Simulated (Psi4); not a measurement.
**NaCl (SMILES [Na][Cl]) at CC2/2ZaPa-NR (ZORA)**

What is the energy change on altering one bond length of NaCl at CC2/2ZaPa-NR (ZORA)? 

The calculation is run with Psi4 1.11.

1 further run of the same task is left out (set aside as unsound or not needed).

## 1. The system as given

NaCl has 2 atoms, charge 0, and is taken as a singlet. SMILES: `[Na][Cl]`. Geometry: relaxed at PBE0-D4/def2-TZVP.

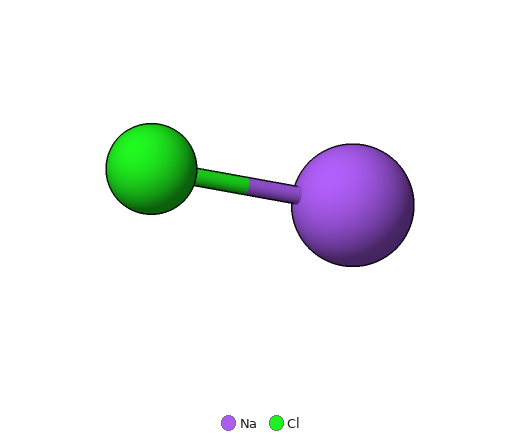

The structure, seen from a chosen angle (sodium purple, chlorine green).

## 2. A single-point energy at CC2/2ZaPa-NR (ZORA)

Contents of calc.inp:

```
memory 1.6 GB

molecule {
  0 1
  Na    -1.87007297     0.57466571    -0.97698841
  Cl     1.92581989    -0.68823825     0.98454731
  units au
  symmetry c1
}

set globals {
  basis        2ZaPa-NR
  scf_type     pk
  relativistic zora
}

e, wfn = energy("cc2", return_wfn=True)
print_variables()
```

Launch:

```console
$ psi4 -n 1 calc.inp calc.out
```

calc.out:

```text
[...]
  Running in c1 symmetry.
[...]
  Nuclear repulsion =   41.970734349592057
[...]
  Multiplicity = 1
[...]
  Nalpha       = 14
  Nbeta        = 14
[...]
    Number of basis functions: 54
[...]
   @RHF iter   1:  -623.82105741861221   -4.64202e-01   5.07213e-03 ADIIS/DIIS
[...]
   @RHF iter  10:  -623.87274762095149   -3.41061e-13   1.64417e-09 DIIS
[...]
    Orbital Energies [Eh]
    ---------------------
    Doubly Occupied:
       1A   -105.518042     2A    -40.628410     3A    -10.508376
       4A     -7.914669     5A     -7.913936     6A     -7.913936
       7A     -2.831575     8A     -1.545378     9A     -1.545378
      10A     -1.545023    11A     -0.949991    12A     -0.371497
      13A     -0.353937    14A     -0.353937
[...]
  @RHF Final Energy:  -623.87274762095149
   => Energetics <=
    Nuclear Repulsion Energy =             41.9707343495920568
    One-Electron Energy =                -951.8987963987668763
    Two-Electron Energy =                 286.0553144282233689
    Total Energy =                       -623.8727476209514862
[...]
 Multipole Moments:
 ------------------------------------------------------------------------------------
     Multipole            Electronic (a.u.)      Nuclear  (a.u.)        Total (a.u.)
 ------------------------------------------------------------------------------------
 L = 1.  Multiply by 2.5417464519 to convert [e a0] to [Debye]
 Dipole X            :          0.0000000           -0.0000000            0.0000000
 Dipole Y            :          0.0000000           -0.0000000            0.0000000
 Dipole Z            :         -4.1865264            0.4742098           -3.7123166
 Magnitude           :                                                    3.7123166
[...]
      * MP2 total energy                      = -624.081600098039075
[...]
```

It took 4.8 s on 1 thread of INTEL XEON PLATINUM 8581C at 2.30GHz (Emerald Rapids), shared host; peak memory 0.29 GiB.

## 3. The distorted shape, same level

Contents of clna.xyz:

```xyz
2
ClNa
Na    -0.788758     0.237279    -0.413214
Cl     1.019100    -0.364200     0.521000
```

Contents of run.py:

```python
import numpy as np
from ase.calculators.psi4 import Psi4
from ase.io import read

a = read('clna.xyz')
calc = Psi4(atoms=a, method='cc2', basis='2ZaPa-NR', memory='1600MB', num_threads=1, charge=0, multiplicity=1, label='calc', reference='rhf')
calc.psi4.set_options({'scf_type': 'pk', 'relativistic': 'zora'})
a.calc = calc

print(f'energy: {a.get_potential_energy():.6f} eV')
```

Launch:

```console
$ python run.py
```

calc.dat:

```text
[...]
  Running in c1 symmetry.
[...]
  Nuclear repulsion =   46.633433421270901
[...]
  Multiplicity = 1
[...]
  Nalpha       = 14
  Nbeta        = 14
[...]
    Number of basis functions: 54
[...]
   @RHF iter   1:  -623.80776482475858   -4.08219e-01   5.22739e-03 ADIIS/DIIS
[...]
   @RHF iter   9:  -623.86010187437773   -6.36646e-12   8.35670e-09 DIIS
[...]
    Orbital Energies [Eh]
    ---------------------
    Doubly Occupied:
       1A   -105.518600     2A    -40.601633     3A    -10.512219
       4A     -7.918495     5A     -7.917509     6A     -7.917509
       7A     -2.813771     8A     -1.530741     9A     -1.526303
      10A     -1.526303    11A     -0.961642    12A     -0.381429
      13A     -0.365730    14A     -0.365730
[...]
  @RHF Final Energy:  -623.86010187437773
   => Energetics <=
    Nuclear Repulsion Energy =             46.6334334212709010
    One-Electron Energy =                -961.2718431811937307
    Two-Electron Energy =                 290.7783078855451322
    Total Energy =                       -623.8601018743777331
[...]
 Multipole Moments:
 ------------------------------------------------------------------------------------
     Multipole            Electronic (a.u.)      Nuclear  (a.u.)        Total (a.u.)
 ------------------------------------------------------------------------------------
 L = 1.  Multiply by 2.5417464519 to convert [e a0] to [Debye]
 Dipole X            :         -3.2041648            0.3636124           -2.8405524
 Dipole Y            :          1.0660339           -0.1209748            0.9450591
 Dipole Z            :         -1.6557581            0.1878974           -1.4678608
 Magnitude           :                                                    3.3341401
[...]
      * MP2 total energy                      = -624.069689422360511
[...]
```

The script printed:

```text
energy: -16981.826226 eV
```

It took 4.8 s on 1 thread of INTEL XEON PLATINUM 8581C at 2.30GHz (Emerald Rapids), shared host; peak memory 0.31 GiB.

## 4. What came out

At CC2/2ZaPa-NR (ZORA):

| quantity | value |
| --- | --- |
| first shape: ground-state or mean-field energy | -624.08259 Eh |
| first shape: HOMO energy (Hartree–Fock orbitals) | -9.63 eV |
| first shape: LUMO energy (Hartree–Fock orbitals) | -0.55 eV |
| first shape: HOMO–LUMO gap (Hartree–Fock orbitals) | 9.09 eV |
| first shape: correlation energy | -209.8 mEh |
| first shape: T1 diagnostic | 0.006 |
| distorted shape: ground-state or mean-field energy | -624.07061 Eh |
| distorted shape: HOMO energy (Hartree–Fock orbitals) | -9.95 eV |
| distorted shape: LUMO energy (Hartree–Fock orbitals) | -0.42 eV |
| distorted shape: HOMO–LUMO gap (Hartree–Fock orbitals) | 9.54 eV |
| distorted shape: correlation energy | -210.5 mEh |
| distorted shape: T1 diagnostic | 0.006 |
| energy change with the Na1–Cl2 bond shortened from 2.358 to 2.122 Å | 0.326 eV |

In words: With the Na1–Cl2 bond shortened from 2.358 to 2.122 Å the energy rises by 0.33 eV (7.5 kcal/mol). The first shape isn't relaxed at this level, so the change isn't measured from a minimum.
